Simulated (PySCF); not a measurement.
# C3HF7: excited-state calculation

The run: excited-state calculation of C3HF7 (1,1,1,2,3,3,3-heptafluoropropane). Method and program: TDDFT PBE0/def2-SVPD, vertical, gas phase, core orbitals frozen in the response (PySCF 2.14.0).

The geometry comes from this level: GFN2-xTB.

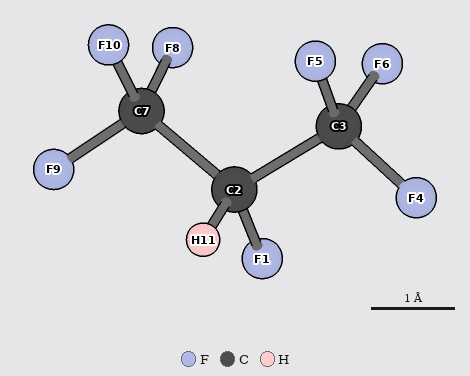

Figure 1. The structure (ball-and-stick view, seen at a tilt; atoms are numbered from 1 in the order of the input). Bond lengths as drawn: C–C 1.54 Å, C–F 1.33 to 1.36 Å and C–H 1.10 Å.

### Results in brief

| quantity | value |
| --- | --- |
| outcome | converged |
| total energy | −812.478288 hartree |
| HOMO | −11.13 eV |
| LUMO | 0.23 eV |
| dipole moment | 1.47 D |
| mean polarisability | 43.58 a.u. |
| lowest singlet excitation | 9.73 eV |
| hardware | 1 CPU thread, shared host |
| wall time | 49 s |
| peak memory | 0.92 GiB |

### The input
```
{"job": {"kind": "uv", "xc": "PBE0", "basis": "def2-SVPD", "nstates": 6, "ntriplets": 2}, "charge": 0, "multiplicity": 1}
F      0.082437     0.066260    -1.794752
C      0.050239    -0.374370    -0.510804
C      1.263275     0.206240     0.248403
F      2.396102    -0.171735    -0.340854
F      1.295006    -0.253702     1.500420
F      1.254743     1.531117     0.300021
C     -1.296803     0.035826     0.123434
F     -1.467533     1.350166     0.164275
F     -2.307276    -0.485682    -0.569642
F     -1.389617    -0.429679     1.370229
H      0.124852    -1.471771    -0.516693
```

The first line tells a small driver script what to run in PySCF; the rest is the geometry in Å.

Launched with:
```bash
OMP_NUM_THREADS=1 python <driver script> task.json out
```

### What the program printed
```
coarse grid: 11480 points
cycle   1  E = -812.1170260513  dE =  1.782e+00  |g| = 1.220e+00  |ddm| = 3.988e+00
cycle   2  E = -811.7816724491  dE =  3.354e-01  |g| = 1.928e+00  |ddm| = 2.570e+00
cycle   3  E = -812.3750718213  dE = -5.934e-01  |g| = 8.662e-02  |ddm| = 1.588e+00
cycle   4  E = -812.3758705828  dE = -7.988e-04  |g| = 5.492e-02  |ddm| = 1.230e-01
cycle   5  E = -812.3763580626  dE = -4.875e-04  |g| = 1.305e-02  |ddm| = 5.306e-02
cycle   6  E = -812.3763833443  dE = -2.528e-05  |g| = 2.502e-03  |ddm| = 1.129e-02
cycle   7  E = -812.3763844897  dE = -1.145e-06  |g| = 5.579e-04  |ddm| = 3.172e-03
final grid: 120224 points
cycle   8  E = -812.4782777635  dE = -4.473e-05  |g| = 7.289e-03  |ddm| = 7.744e-02
cycle   9  E = -812.4782678233  dE =  9.940e-06  |g| = 1.082e-02  |ddm| = 1.540e-02
cycle  10  E = -812.4782874909  dE = -1.967e-05  |g| = 4.792e-04  |ddm| = 8.365e-03
cycle  11  E = -812.4782875294  dE = -3.857e-08  |g| = 2.211e-04  |ddm| = 6.708e-04
cycle  12  E = -812.4782875370  dE = -7.590e-09  |g| = 7.337e-05  |ddm| = 2.225e-04
cycle  13  E = -812.4782875378  dE = -8.340e-10  |g| = 1.372e-05  |ddm| = 6.780e-05
```

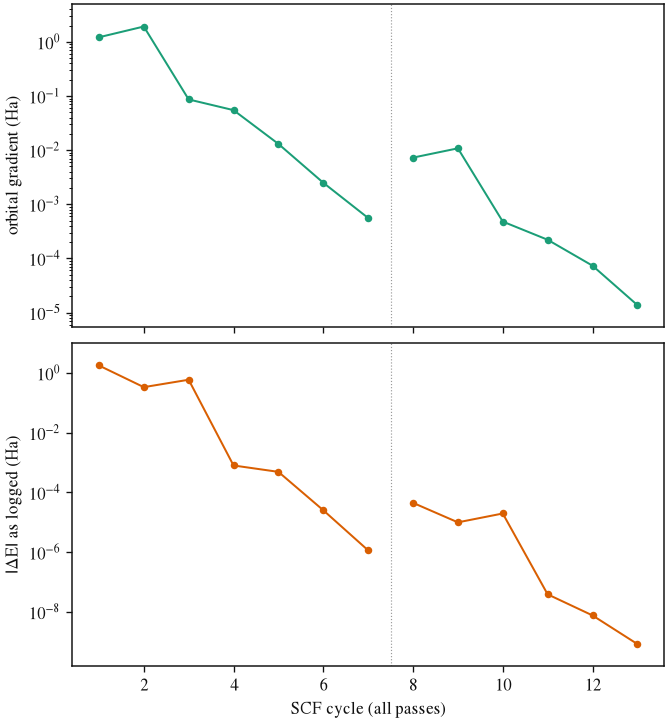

Figure 2. Convergence of the self-consistent field: orbital gradient and size of the energy change against the SCF cycle. The dotted line marks the change from a coarse to the final integration grid. The first 7 cycles use a coarse grid, the final grid takes over at cycle 8, and the field converges after 13 cycles in all.

```
converged SCF energy = -812.4782875378

Static polarisability (au): isotropic 43.582, principal 41.541 43.061 46.146

Singlet excitations
state   eV       nm        f      main configurations
  1   9.7262    127.5   0.00546   H->L 0.90
  2   9.9272    124.9   0.00631   H-1->L 0.86, H-1->L+1 0.10
  3  10.4941    118.1   0.00033   H->L+1 0.88
  4  10.8322    114.5   0.05690   H-1->L+1 0.84, H-1->L 0.11
  5  11.3765    109.0   0.00574   H-2->L 0.63, H->L+3 0.23
  6  11.4373    108.4   0.06504   H->L+3 0.64, H-2->L 0.28

Triplet excitations (Tamm-Dancoff, eV): 9.1121 9.3154
```

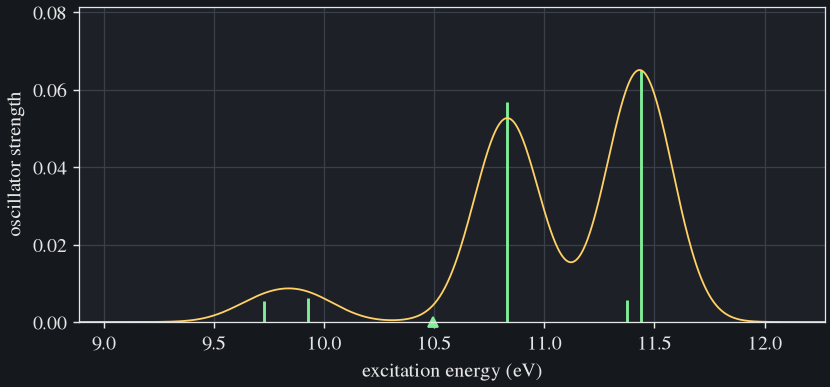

Figure 3. Computed excitations as sticks (degenerate states added up, dark ones marked on the axis), with a Gaussian envelope of 0.35 eV full width at half maximum, scaled to the tallest. Of the 6 states the lowest lies at 9.73 eV (f = 0.005); the strongest line is at 11.44 eV, or 108 nm (f = 0.065).

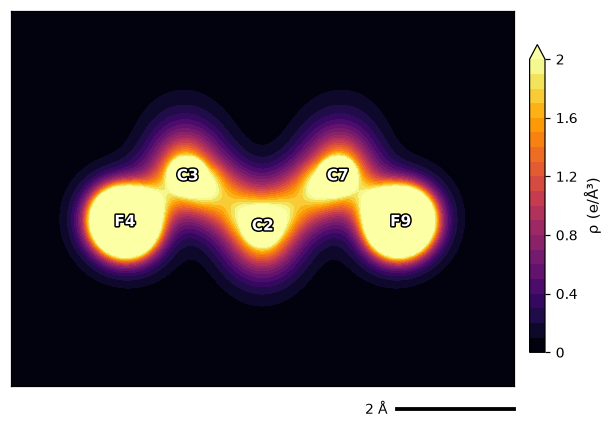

Figure 4. Electron density on the plane of atoms C2, C7 and F9. C–F (1.33 Å): ρ at the midpoint is about 2.4 e/Å³. C–C (1.54 Å): ρ at the midpoint is about 1.7 e/Å³.

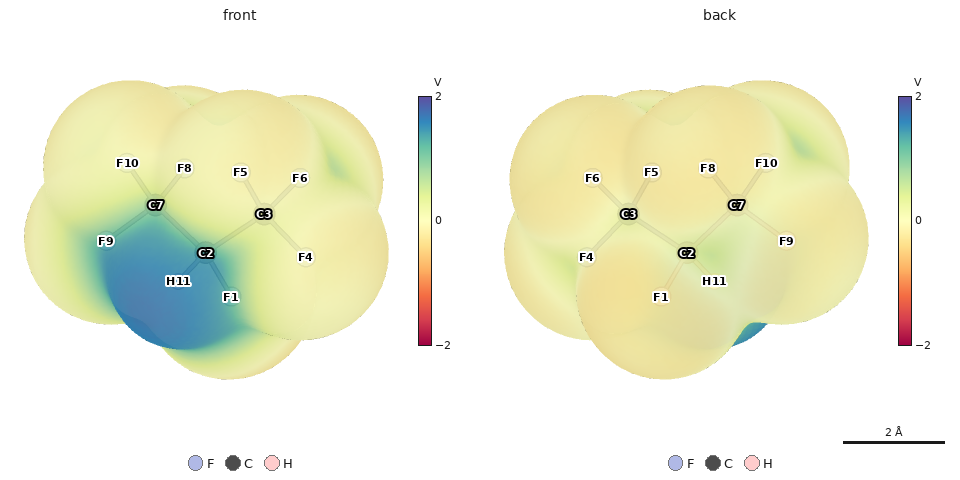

Figure 5. The electrostatic potential painted on the density surface at 0.001 e/bohr³, seen at a tilt and from behind; red is negative and blue positive.

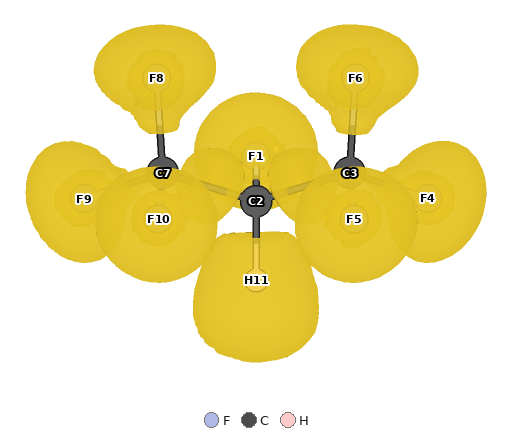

Figure 6. Isosurface of the ELF at 0.75 (yellow), seen from the side. Core shells and regions of very low density are left out. Values along the shortest contacts: C–F (1.33 Å): the ELF peaks at about 0.85 between the atoms (a polar covalent bond).

Hardware: one thread of Arm Neoverse V1. The machine was shared with other jobs.
